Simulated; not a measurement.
A series of calculations on CH₆FNSi

**1. Relaxation**

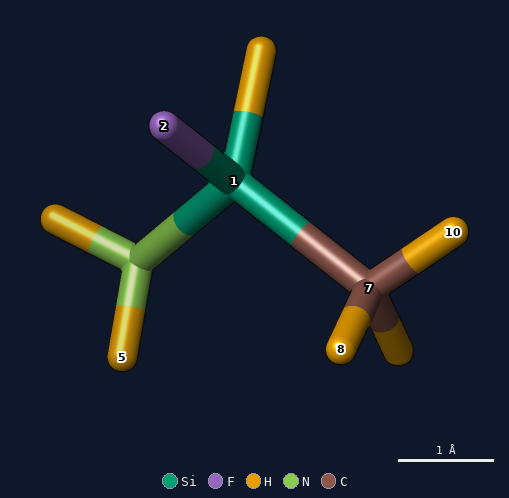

Starting structure of CH₆FNSi. Style: stick. Shown at a tilt.

The run was meant to prepare an end point of a later path (reaction) calculation, from a guessed geometry; whether the relaxed structure still is that end point isn't judged here.

Computed with RKS PBE-D4/cc-pVDZ.

Input
```yaml
crystal:
  periodic: [false, false, false]
  atoms:
    - { symbol: Si, position_ang: [0.141419, 0.028791, -0.081337] }
    - { symbol: F, position_ang: [0.490196, -0.016729, 1.503925] }
    - { symbol: H, position_ang: [1.570548, 0.112873, -0.370289] }
    - { symbol: "N", position_ang: [-0.728116, 1.427121, -0.644586] }
    - { symbol: H, position_ang: [-1.752762, 1.407909, -0.566053] }
    - { symbol: H, position_ang: [-0.38505, 2.353494, -0.370136] }
    - { symbol: C, position_ang: [-0.810939, -1.507658, -0.589868] }
    - { symbol: H, position_ang: [-1.565839, -1.760804, 0.189579] }
    - { symbol: H, position_ang: [-1.333246, -1.355402, -1.560159] }
    - { symbol: H, position_ang: [-0.125911, -2.380096, -0.691779] }
basis:
  gaussian: { orbitals: cc-pVDZ }
hamiltonian:
  xc: pbe
  dispersion: d4
relax:
  f_tol: 0.03
  max_steps: 50
```

Command:
```bash
dft run input.yaml --threads 2 --pin off --max-ram 3072MiB --backend cpu --events-out ev --progress --plain --runs-dir out
```

### Predict the outcome.

Over 8 accepted moves (10 points after the start) the energy falls by 28.2 kJ/mol. The largest force component goes from 2.2 to 0.013 eV/Å. The line search rejected the trial steps at points 2, 6 of the run, counted from 0. The atom that moves furthest after the best rigid fit is H9 (0.47 Å). By element the largest moves are H 0.47 Å, N 0.10 Å, F 0.08 Å, C 0.04 Å, Si 0.03 Å. Near-neighbour distances that change, for instance: Si1–F2 1.624 → 1.676 Å, Si1–H3 1.460 → 1.505 Å, C7–H10 1.114 → 1.108 Å. Among the angles between lasting bonds that change: F2–Si1–H3 89.1° → 105.7°, H3–Si1–N4 112.2° → 106.9°, H3–Si1–C7 119.3° → 114.4°. Among other motions, groups turn about Si1–C7 by about 30°. The run took 7.5 s on 2 threads of AMD EPYC 9R45 96-Core Processor (Zen 5) (shared host), peak memory 0.17 GiB.

Final geometry:

```xyz
10

Si    0.1479    0.0314   -0.1058
F     0.4412   -0.0745    1.5413
H     1.4991    0.1805   -0.7514
N    -0.7883    1.4314   -0.5595
H    -1.7563    1.4671   -0.2206
H    -0.3515    2.3459   -0.3993
C    -0.7776   -1.5246   -0.5964
H    -1.7712   -1.5630   -0.1044
H    -0.9301   -1.5569   -1.6936
H    -0.2128   -2.4278   -0.2911
```

After the run, drawn alike:

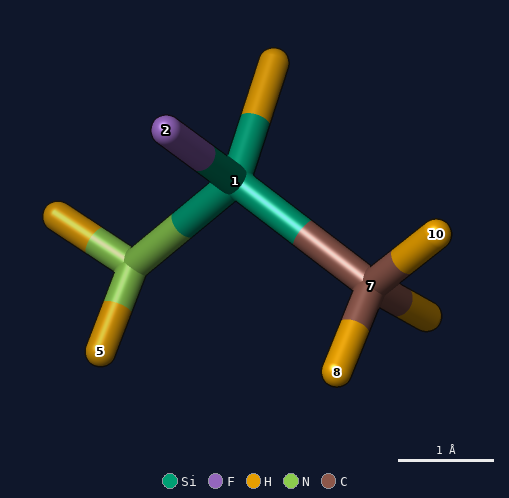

**2. Relaxation**

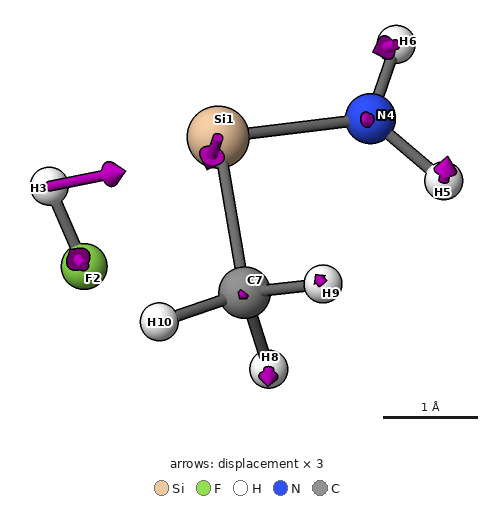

This is a relaxation of CH₆FNSi. The starting structure is drawn; purple arrows show the displacements, magnified 3 times. The two geometries are superimposed by the best rigid fit.

Style: ball-and-stick. Shown from a free direction.

The run was meant to prepare an end point of a later path (reaction) calculation, from a guessed geometry; whether the relaxed structure still is that end point isn't judged here.

Method: RKS PBE-D4/cc-pVDZ. Set-up: no spin polarisation; force threshold 0.03 eV/Å; at most 50 steps.

Atoms of which element are displaced furthest, and by how much?

Answer. Hydrogen: up to 0.39 Å, against 0.18 Å for silicon.

Describe the change and its energy.

Answer. Over 7 accepted moves (8 points after the start) the energy falls by 1.90 kcal/mol. Largest force component: 0.38 eV/Å at the start, 0.015 eV/Å at the end. The line search rejected the trial step at point 6 of the run, counted from 0. H3 moves most after the best rigid fit: 0.39 Å. Largest moves by element: H 0.39 Å, Si 0.18 Å, F 0.14 Å, N 0.06 Å, C 0.03 Å. Near-neighbour distances that change, for instance: Si1–H3 2.656 → 2.127 Å, F2–H3 0.936 → 0.967 Å, Si1–C7 1.932 → 1.922 Å, Si1–N4 1.748 → 1.739 Å. Cost: 6.1 s on 2 threads of AMD EPYC 9R45 96-Core Processor (Zen 5), on a shared host, peak memory 0.17 GiB.

Limits of the set-up: the start holds two separate molecules, 2.7 Å apart at their closest, whose relative position is a soft coordinate.

**3. Path**

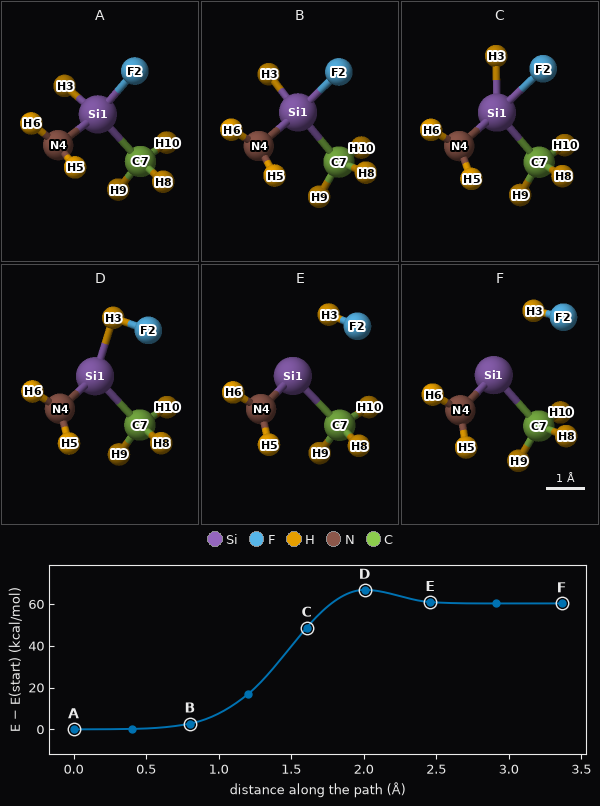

NEB run on CH$_{6}$FNSi. Images are numbered from 0 (start) to 8 (end). Frames A to F are images 0, 2, 4, 5, 6, 8. Style: ball-and-stick. Shown from a free direction.

The calculation used RKS PBE-D4/cc-pVDZ. Settings: 7 movable images; climbing image; force threshold 0.05 eV/Å; iteration limit 60; starting path through a guess of the saddle point.

Describe the mechanism and the energy profile.

Breaking: Si1–F2 (1.68 → 2.10 at the top → 2.70 Å), Si1–H3 (1.50 → 1.64 at the top → 2.13 Å). Forming: F2–H3 (2.54 → 1.21 at the top → 0.97 Å). The highest point, image 5, lies 66.8 kcal/mol above the start and 6.5 kcal/mol above the end; the end is at +60.3 kcal/mol relative to the start. The band is converged. At the top, the vibrational analysis gives one imaginary mode (891i cm⁻¹), as a transition state must have.

Cost: 54 s on 2 threads of AMD EPYC 9R45 96-Core Processor (Zen 5), on a shared host, peak memory 0.15 GiB.
